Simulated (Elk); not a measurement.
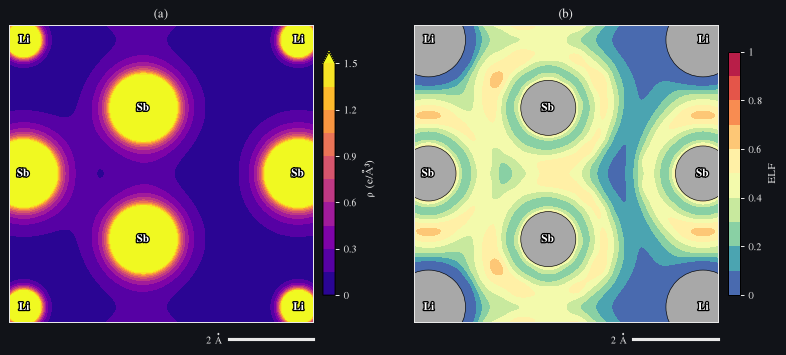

Figure 1: LiSb₇. (a) total electron density; (b) ELF on the (100) plane of the conventional cell. Grey discs cover the atomic cores in the ELF map.

Space group P-62m; a generated structure, not necessarily the stable one.

Theory: Kohn-Sham DFT of a periodic cell, PBE, APW+lo (Elk).

The calculation treats all electrons.

```cif
data_structure
_symmetry_space_group_name_H-M 'P 1'
_symmetry_Int_Tables_number 1
_cell_length_a 6.5178
_cell_length_b 6.5178
_cell_length_c 6.3469
_cell_angle_alpha 90.000
_cell_angle_beta 90.000
_cell_angle_gamma 120.000
_cell_volume 233.51
loop_
_atom_site_label
_atom_site_type_symbol
_atom_site_fract_x
_atom_site_fract_y
_atom_site_fract_z
_atom_site_occupancy
Li1 Li 0.00000 0.00000 0.50000 1
Sb1 Sb 0.43641 0.00000 0.75441 1
Sb2 Sb 0.00000 0.43641 0.75441 1
Sb3 Sb 0.56359 0.56359 0.75441 1
Sb4 Sb 0.43641 0.00000 0.24559 1
Sb5 Sb 0.00000 0.43641 0.24559 1
Sb6 Sb 0.56359 0.56359 0.24559 1
Sb7 Sb 0.00000 0.00000 0.00000 1
```

Question: Read the bonding off the picture.

Answer: The plane passes through Li and Sb nuclei.
Sb–Sb (3.12 Å): ρ at the midpoint is about 0.25 e/Å³; the ELF is about 0.55 at the midpoint; no localised pair shows between them.
Li–Sb (3.17 Å): the density is about 0.12 e/Å³ at the midpoint, with its minimum of 0.05 e/Å³ about 1.0 Å from Li; the ELF peaks at about 0.65 in the valence shell of Sb, 1.4 Å from its nucleus, and is about 0.50 at the midpoint.
Li–Sb (3.27 Å): ρ is about 0.11 e/Å³ halfway, with its minimum of 0.05 e/Å³ about 1.0 Å from Li; the ELF peaks at about 0.65 in the valence shell of Sb, 1.4 Å from its nucleus, and is about 0.55 at the midpoint.
Between the atoms the lowest density in this plane is 0.02 e/Å³.

The Elk run behind this (8 atoms in its input) needed 2.3 min of wall time on 8 threads of Arm Neoverse V2. The command was `OMP_NUM_THREADS=8 elk`. The host was shared, so the time is rough.
